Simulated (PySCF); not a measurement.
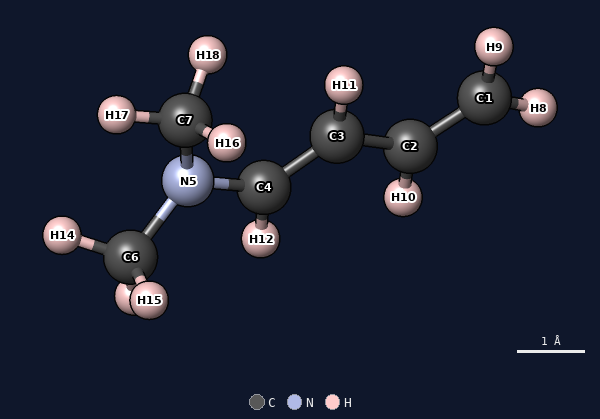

The structure as given in the input (ball-and-stick view, seen at a tilt; atoms are numbered from 1 in the order of the input).

# Geometry relaxation of C6H11N

The run: geometry relaxation of C6H11N. Method and program: PBE0-D3(BJ)/def2-SVP geometry optimisation, gas phase (PySCF 2.14.0).

It belongs to a series of runs on one base structure; here: H replaced by N(CH3)2.

### Input
```
{"job": {"xc": "PBE0", "basis": "def2-SVP", "d3": "d3bj", "grid": 1, "kind": "geom"}, "charge": 0, "multiplicity": 1}
C      3.241840     0.989113     0.939349
C      2.341901     0.629087     0.025457
C      0.953607     0.385704     0.306059
C      0.085694     0.009273    -0.649150
N     -1.266477    -0.167453    -0.528375
C     -1.946317    -0.989916    -1.496840
C     -1.877277    -0.120707     0.775962
H      4.274467     1.158979     0.688875
H      2.970512     1.126425     1.973282
H      2.649427     0.499330    -1.005609
H      0.640968     0.521400     1.330206
H      0.449402    -0.131919    -1.659391
H     -1.452963    -0.905445    -2.463436
H     -2.978870    -0.650856    -1.602781
H     -1.959027    -2.048402    -1.203631
H     -1.613267    -0.989381     1.392727
H     -2.960084    -0.093315     0.659337
H     -1.562294     0.784401     1.292971
```

The first line tells a small driver script what to run in PySCF; the rest is the geometry in Å.

Run on 1 CPU thread, shared host.

Launch command:
```bash
OMP_NUM_THREADS=1 python <driver script> task.json out
```

### The program's output
```
step   0  E = -289.41580457  max force = 0.013113
step   1  E = -289.41781226  max force = 0.002439
step   2  E = -289.41783823  max force = 0.001303
step   3  E = -289.41784773  max force = 0.000676
step   4  E = -289.41785255  max force = 0.000929
step   5  E = -289.41786433  max force = 0.000168
optimisation converged
```

### Trajectory as extended XYZ (Å, eV, eV/Å), 6 frames, from step=0 to step=5
```
18
Properties=species:S:1:pos:R:3:forces:R:3 step=0 energy=-7875.40518
C     3.2418    0.9891    0.9394    0.2480   0.0635   0.0094
C     2.3419    0.6291    0.0255   -0.3526  -0.0820   0.0586
C     0.9536    0.3857    0.3061    0.3018   0.0019  -0.0137
C     0.0857    0.0093   -0.6492   -0.6743   0.0344   0.0226
N    -1.2665   -0.1674   -0.5284   -0.1092  -0.1913   0.0533
C    -1.9463   -0.9899   -1.4968    0.1788   0.2704   0.3596
C    -1.8773   -0.1207    0.7760    0.2903   0.0683  -0.5411
H     4.2745    1.1590    0.6889    0.5760   0.0815  -0.1921
H     2.9705    1.1264    1.9733   -0.2010   0.0731   0.5857
H     2.6494    0.4993   -1.0056    0.2000  -0.0438  -0.4655
H     0.6410    0.5214    1.3302   -0.2415   0.0350   0.4840
H     0.4494   -0.1319   -1.6594    0.1709  -0.0808  -0.4398
H    -1.4530   -0.9054   -2.4634    0.1369   0.0101  -0.3425
H    -2.9789   -0.6509   -1.6028   -0.3211   0.0435  -0.1007
H    -1.9590   -2.0484   -1.2036   -0.0256  -0.3493   0.0088
H    -1.6133   -0.9894    1.3927    0.0923  -0.2558   0.2423
H    -2.9601   -0.0933    0.6593   -0.3412   0.0249   0.0121
H    -1.5623    0.7844    1.2930    0.0714   0.2965   0.2590
18
Properties=species:S:1:pos:R:3:forces:R:3 step=1 energy=-7875.45981
C     3.0171    0.6214    1.1691    0.0216   0.0132   0.0765
C     2.0925    0.2579    0.2647    0.0662  -0.0021  -0.1148
C     0.6965    0.0134    0.5370   -0.0904   0.0428   0.1048
C    -0.1844   -0.3381   -0.4331    0.1086  -0.0600  -0.0812
N    -1.5313   -0.5289   -0.3112    0.0120   0.1093  -0.0077
C    -2.2181   -1.3226   -1.2906   -0.0546  -0.1035  -0.0759
C    -2.1451   -0.4040    0.9778   -0.0605  -0.0695   0.1254
H     4.0609    0.7847    0.8905   -0.0275  -0.0096  -0.0094
H     2.7523    0.7658    2.2223    0.0200   0.0011  -0.0316
H     2.4091    0.1285   -0.7806   -0.0185   0.0055   0.0458
H     0.3609    0.1344    1.5725    0.0103  -0.0176  -0.0376
H     0.1910   -0.4821   -1.4546   -0.0257   0.0086   0.0438
H    -1.7244   -1.2211   -2.2690   -0.0161   0.0054   0.0355
H    -3.2619   -0.9857   -1.4016    0.0268   0.0088   0.0093
H    -2.2377   -2.4029   -1.0344   -0.0003   0.0384  -0.0168
H    -1.8915   -1.2472    1.6550   -0.0129   0.0510  -0.0136
H    -3.2393   -0.3725    0.8666    0.0304  -0.0048  -0.0089
H    -1.8273    0.5286    1.4704    0.0107  -0.0168  -0.0438
18
Properties=species:S:1:pos:R:3:forces:R:3 step=2 energy=-7875.46052
C     3.0227    0.6243    1.1626   -0.0032  -0.0062  -0.0204
C     2.0858    0.2586    0.2710    0.0290   0.0068   0.0450
C     0.6902    0.0141    0.5549    0.0401   0.0173  -0.0626
C    -0.1792   -0.3435   -0.4236   -0.0670  -0.0267   0.0451
N    -1.5285   -0.5318   -0.3100   -0.0077   0.0039  -0.0085
C    -2.2166   -1.3216   -1.2948   -0.0027  -0.0201  -0.0220
C    -2.1490   -0.4082    0.9778   -0.0154  -0.0059   0.0283
H     4.0598    0.7806    0.8588    0.0108   0.0084   0.0218
H     2.7790    0.7765    2.2188    0.0040  -0.0015  -0.0090
H     2.3909    0.1247   -0.7756   -0.0048   0.0002   0.0046
H     0.3533    0.1340    1.5889    0.0054  -0.0080  -0.0184
H     0.2028   -0.4860   -1.4413   -0.0066   0.0000   0.0077
H    -1.7201   -1.2173   -2.2702    0.0011   0.0049  -0.0014
H    -3.2570   -0.9769   -1.4064    0.0036   0.0055   0.0018
H    -2.2428   -2.4018   -1.0442    0.0041   0.0095   0.0027
H    -1.9003   -1.2471    1.6597    0.0085   0.0079  -0.0093
H    -3.2416   -0.3748    0.8598    0.0035  -0.0027  -0.0048
H    -1.8301    0.5259    1.4648   -0.0027   0.0066  -0.0006
18
Properties=species:S:1:pos:R:3:forces:R:3 step=3 energy=-7875.46078
C     3.0285    0.6248    1.1634   -0.0348  -0.0118  -0.0302
C     2.0947    0.2600    0.2677   -0.0303  -0.0148   0.0050
C     0.6968    0.0153    0.5460   -0.0203   0.0040   0.0155
C    -0.1835   -0.3457   -0.4223    0.0193   0.0068  -0.0117
N    -1.5335   -0.5321   -0.3069    0.0312  -0.0271   0.0215
C    -2.2193   -1.3220   -1.2948   -0.0004   0.0224   0.0166
C    -2.1551   -0.4096    0.9815    0.0187   0.0196  -0.0226
H     4.0673    0.7819    0.8669    0.0124   0.0053   0.0033
H     2.7801    0.7767    2.2180   -0.0054  -0.0003   0.0135
H     2.4032    0.1266   -0.7772    0.0080  -0.0024  -0.0234
H     0.3634    0.1348    1.5803   -0.0117   0.0060   0.0297
H     0.1913   -0.4905   -1.4415    0.0130  -0.0049  -0.0277
H    -1.7214   -1.2144   -2.2686    0.0061   0.0042  -0.0131
H    -3.2590   -0.9766   -1.4068   -0.0096   0.0008  -0.0013
H    -2.2450   -2.4021   -1.0468    0.0041  -0.0081   0.0095
H    -1.9037   -1.2449    1.6654    0.0132  -0.0141  -0.0016
H    -3.2472   -0.3794    0.8622   -0.0095  -0.0009  -0.0002
H    -1.8382    0.5269    1.4644   -0.0040   0.0152   0.0173
18
Properties=species:S:1:pos:R:3:forces:R:3 step=4 energy=-7875.46091
C     3.0149    0.6231    1.1710    0.0100   0.0022  -0.0028
C     2.0943    0.2580    0.2625   -0.0172  -0.0022   0.0094
C     0.6953    0.0143    0.5325    0.0210  -0.0023  -0.0110
C    -0.1812   -0.3471   -0.4386    0.0153   0.0129   0.0478
N    -1.5296   -0.5316   -0.3112   -0.0134  -0.0117  -0.0310
C    -2.2258   -1.3218   -1.2911   -0.0063   0.0111   0.0086
C    -2.1378   -0.4062    0.9831   -0.0011   0.0036  -0.0159
H     4.0591    0.7849    0.8957   -0.0020  -0.0042  -0.0150
H     2.7481    0.7714    2.2219   -0.0029   0.0008   0.0078
H     2.4132    0.1256   -0.7800    0.0014   0.0006  -0.0018
H     0.3568    0.1343    1.5656    0.0037   0.0007   0.0047
H     0.1914   -0.4935   -1.4589   -0.0034  -0.0027  -0.0017
H    -1.7371   -1.2160   -2.2702    0.0001   0.0016  -0.0019
H    -3.2666   -0.9759   -1.3935   -0.0029  -0.0022  -0.0016
H    -2.2493   -2.4015   -1.0403   -0.0001  -0.0045   0.0005
H    -1.8778   -1.2418    1.6639    0.0061  -0.0018   0.0044
H    -3.2314   -0.3774    0.8751   -0.0016  -0.0040  -0.0007
H    -1.8172    0.5310    1.4632   -0.0068   0.0023   0.0004
18
Properties=species:S:1:pos:R:3:forces:R:3 step=5 energy=-7875.46123
C     3.0203    0.6225    1.1652    0.0087   0.0033   0.0050
C     2.0924    0.2576    0.2640    0.0007   0.0009   0.0071
C     0.6949    0.0158    0.5411   -0.0001  -0.0035  -0.0070
C    -0.1817   -0.3453   -0.4298   -0.0022  -0.0010   0.0074
N    -1.5307   -0.5312   -0.3091    0.0017  -0.0004  -0.0086
C    -2.2219   -1.3212   -1.2924   -0.0036   0.0055   0.0006
C    -2.1451   -0.4073    0.9821   -0.0014   0.0010  -0.0019
H     4.0624    0.7818    0.8803   -0.0025  -0.0031  -0.0084
H     2.7621    0.7732    2.2180   -0.0003   0.0003   0.0018
H     2.4049    0.1234   -0.7803   -0.0011   0.0007   0.0013
H     0.3591    0.1368    1.5751    0.0022   0.0005  -0.0010
H     0.1933   -0.4914   -1.4495   -0.0002  -0.0015   0.0012
H    -1.7288   -1.2145   -2.2694   -0.0013   0.0005   0.0005
H    -3.2626   -0.9762   -1.3995   -0.0001  -0.0015   0.0000
H    -2.2456   -2.4012   -1.0422   -0.0001  -0.0009  -0.0008
H    -1.8873   -1.2433    1.6635    0.0031   0.0017   0.0027
H    -3.2382   -0.3796    0.8689    0.0006  -0.0037   0.0015
H    -1.8281    0.5299    1.4648   -0.0040   0.0011  -0.0013
```

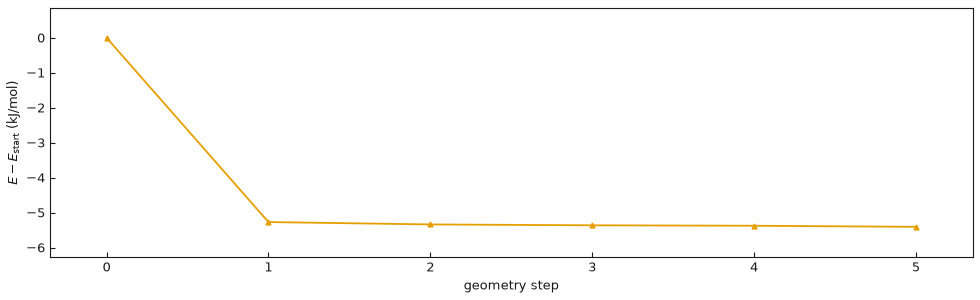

Progress of the relaxation, step by step (steps are counted from 0).

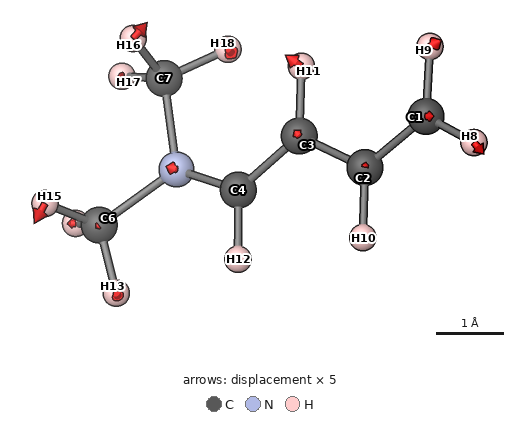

The starting structure with the displacements as red arrows, magnified 5 times (ball-and-stick view, seen at a tilt). The two geometries are laid on each other by the best rigid fit. After 5 geometry steps the energy has fallen by 5.41 kJ/mol. The largest force component goes from 0.67 to 0.0087 eV/Å. H15 moves most after the best rigid fit: 0.074 Å. Largest moves by element: H 0.074 Å, N 0.042 Å, C 0.030 Å. Among the contacts that change: C1–H8 1.076 → 1.092 Å, C2–H10 1.084 → 1.098 Å, C3–C4 1.344 → 1.357 Å, C1–C2 1.332 → 1.344 Å. (Atoms are counted from 1 in the order of the input.)

### Summary

```json
{"quantity": "outcome", "value": "converged"}
{"quantity": "total energy", "value": "−289.417864 hartree"}
{"quantity": "dipole moment", "value": "2.98 D"}
{"quantity": "point group", "value": "C1"}
{"quantity": "wall time", "value": "40 s"}
{"quantity": "peak memory", "value": "0.72 GiB"}
```

Hardware: one thread of Arm Neoverse V1. The machine was shared with other jobs.
